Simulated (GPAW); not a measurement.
# NH (imidogen): UHCTH407/real-space grid (scalar-relativistic datasets)

We compute the atomisation energy of NH (imidogen). 

The results are computed with GPAW 26.7.0.

11 further runs of the same task are left out: 1 for a known fault of the program, 8 that didn't finish, 2 set aside as unsound or not needed.

**1. The structure to begin with**

NH: 2 atoms, total charge 0, spin state triplet. As SMILES, `[NH]`. The bond length is the measured one.

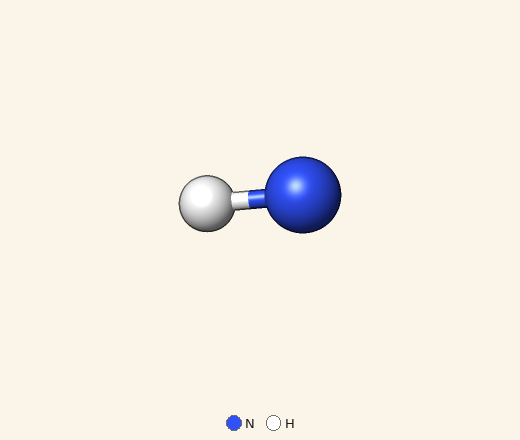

The structure, seen from a chosen angle (nitrogen blue, hydrogen white).

**2. The atomisation energy at UHCTH407/real-space grid (scalar-relativistic datasets)**

Contents of hn.xyz:

```xyz
2

N      0.000000     0.000000     0.000000
H      0.000000     0.000000     1.036210
```

Contents of hn.py:

```python
from ase import Atoms
from ase.io import read
from gpaw import GPAW, setup_paths
from gpaw.atom.configurations import parameters
from gpaw.atom.generator import Generator
from gpaw.utilities.adjust_cell import adjust_cell

# Structure
atoms = read('hn.xyz')
adjust_cell(atoms, 3.5, h=0.2)
atoms.set_initial_magnetic_moments([2.0, 0.0])

# No datasets are shipped for this functional: make them
for symbol in ['H', 'N']:
    Generator(symbol, xcname='HCTH407', scalarrel=True, nofiles=True, txt=None).run(**parameters[symbol])
setup_paths.insert(0, '.')

# GPAW settings
calculator = GPAW(mode='fd',
                  xc='HCTH407',
                  maxiter=120,
                  occupations={'name': 'fermi-dirac', 'width': 0.0, 'fixmagmom': True},
                  h=0.2,
                  symmetry='off',
                  txt='-')
atoms.calc = calculator

xcs = ['LDA', 'TPSS', 'RPBE', 'GGA_X_PBEINT+GGA_C_PBEINT', 'HCTH407', 'GGA_X_N12+GGA_C_N12']
e = atoms.get_potential_energy()
e_mol = {'HCTH407': e}
for xc in xcs:
    e_mol[xc] = e + calculator.get_xc_difference(xc)

# Atoms
e_atom = {}
for symbol in sorted(set(atoms.symbols)):
    atom = Atoms(symbol, cell=atoms.cell, pbc=atoms.pbc)
    atom.center()
    atom.calc = GPAW(mode='fd',
                     h=0.2,
                     xc='HCTH407',
                     maxiter=150,
                     symmetry='off',
                     hund=True,
                     txt=f'{symbol}_atom.txt')
    e = atom.get_potential_energy()
    e_atom[symbol] = {'HCTH407': e}
    for xc in xcs:
        e_atom[symbol][xc] = e + atom.calc.get_xc_difference(xc)

atomisation = {xc: sum(e_atom[x][xc] for x in atoms.symbols) - e_mol[xc] for xc in e_mol}
for xc, de in atomisation.items():
    print(f'{xc:32} {de:9.3f} eV')
```

Command:

```sh
$ python3 hn.py
```

The log of the run:

```text
[...]
Number of symmetries: 1
[...]
  Number of IBZ points: 1
[...]
Spin-components: 2 (collinear spins)
Bands:           5
[...]
  Valence electrons: 6.0
[...]
  Grid points: [36 36 44]
  Charge: 0.0  # |e|
[...]
    cutoffs:
[...]
occupation numbers:
  Fixed magnetic moment: 2.000
[...]
xc functional:
  name: HCTH407 with 2 nearest neighbor stencil
[...]
|iter     |     time |      energy | eigst |  dens |  magmom |
[...]
|iter:   1| 00:00:01 |   -8.490269 | +1.06 |       |  +2.0000|
[...]
|iter:  15| 00:00:13 |   -8.392314c| -7.60c| -5.60c|  +2.0000|
Converged in 15 steps
[...]
Energy contributions relative to reference atoms: (reference = -1495.678291)
Energy contributions:
  Kinetic:          10.445287
  Coulomb:         -10.796772
  Zero:              0.545460
  External:          0.000000
  Xc:               -8.586289
  Entropy:           0.000000
  Spinorbit:         0.000000
  ----------------------------
  Free energy:      -8.392314
  Extrapolated:     -8.392314
dipole moment: (-0.000000, -0.000000, 0.315014)  # |e|*Ang
Total magnetic moment: (0.000000, 0.000000, 2.000000)
Local magnetic moments
|        x |        y |         z |
|----------|----------|-----------|
| 0.000000 | 0.000000 |  0.737534 |  # N    0
| 0.000000 | 0.000000 | -0.017536 |  # H    1
Fermi levels: -2.290, -6.350
Eigenvalues  # (at kpt = [0.000, 0.000, 0.000])
| band index |      eig [eV] | occ [0-1] |      eig [eV] | occ [0-1] |
|------------|---------------|-----------|---------------|-----------|
|          0 |       -21.436 |     1.000 |       -18.253 |     1.000 |
|          1 |       -10.221 |     1.000 |        -8.559 |     1.000 |
|          2 |        -8.278 |     1.000 |        -4.422 |     0.000 |
|          3 |        -8.278 |     1.000 |        -4.422 |     0.000 |
|          4 |        -0.157 |     0.000 |         0.136 |     0.000 |
Gap: 4.265 eV
Transition (v -> c):
[...]
HCTH407                              3.516 eV
LDA                                  4.145 eV
TPSS                                 3.936 eV
RPBE                                 3.768 eV
GGA_X_PBEINT+GGA_C_PBEINT            3.857 eV
GGA_X_N12+GGA_C_N12                  3.454 eV
```

It took 54 s on 1 thread of Intel Xeon Platinum 8259CL at 2.50GHz (Skylake/Cascade Lake), shared host; peak memory 0.43 GiB.

**3. What came out**

Level: UHCTH407/real-space grid (scalar-relativistic datasets).

| quantity | value |
| --- | --- |
| energy as printed (from the program's reference atoms) | -8.3923 eV |
| dipole moment | 1.51 D |
| HOMO energy (highest over α and β) | -8.28 eV |
| LUMO energy (lowest over α and β) | -4.42 eV |
| atomisation energy (program's own) | 3.52 eV |
